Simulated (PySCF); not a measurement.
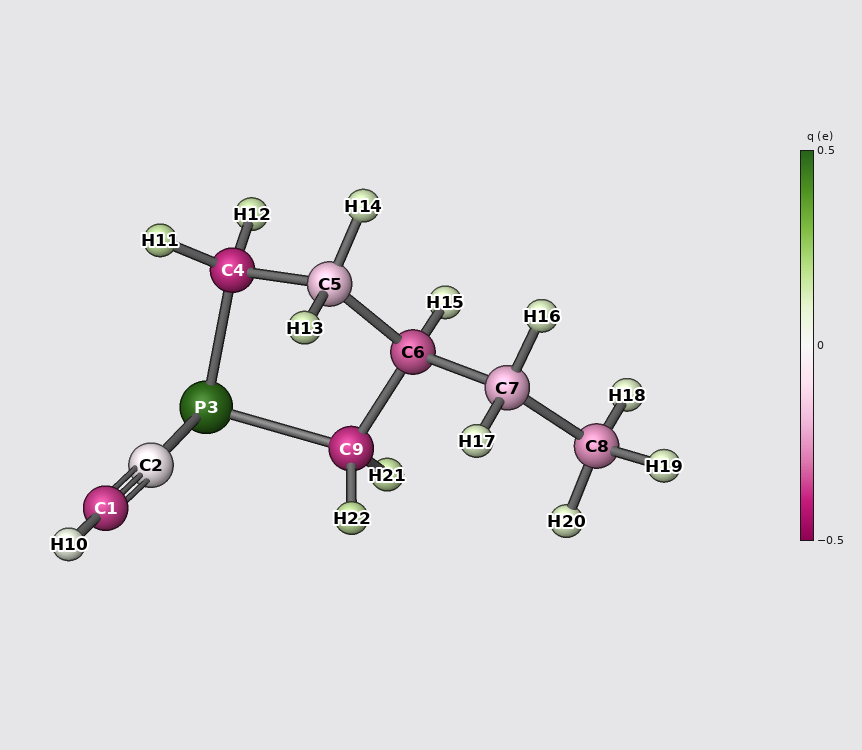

Atoms are coloured by their Mulliken charges. The geometry was computed by an optimisation with GFN2-xTB. No frequency run is at hand to confirm it as a minimum. Properties computed with PBE0/pcSseg-1, gas phase (PySCF 2.14.0).

Which atom carries the highest charge (most positive or least negative)?

Answer. P3 (0.47 e).

And the lowest?

Answer. C4 (−0.38 e).

Give the Mulliken charges atom by atom.

| atom | value (e) |
| --- | --- |
| C1 | −0.36 |
| C2 | −0.03 |
| P3 | 0.47 |
| C4 | −0.38 |
| C5 | −0.15 |
| C6 | −0.33 |
| C7 | −0.20 |
| C8 | −0.25 |
| C9 | −0.37 |
| H10 | 0.05 |
| H11 | 0.16 |
| H12 | 0.14 |
| H13 | 0.14 |
| H14 | 0.13 |
| H15 | 0.12 |
| H16 | 0.12 |
| H17 | 0.11 |
| H18 | 0.11 |
| H19 | 0.12 |
| H20 | 0.11 |
| H21 | 0.15 |
| H22 | 0.16 |

Mulliken values depend strongly on the basis set and can even reverse the polarity of a bond. The geometry is semi-empirical. Around P such bond lengths and angles can be off by a tenth of an ångström or more and by several degrees, and values that hang on the shape move with them.

Time and hardware: the PBE0/pcSseg-1 NMR shielding run behind this (22 atoms in its input) took 62 s (wall time) on one thread of Arm Neoverse V1, with a peak memory of 1.1 GiB. The host was shared, so the time is rough.
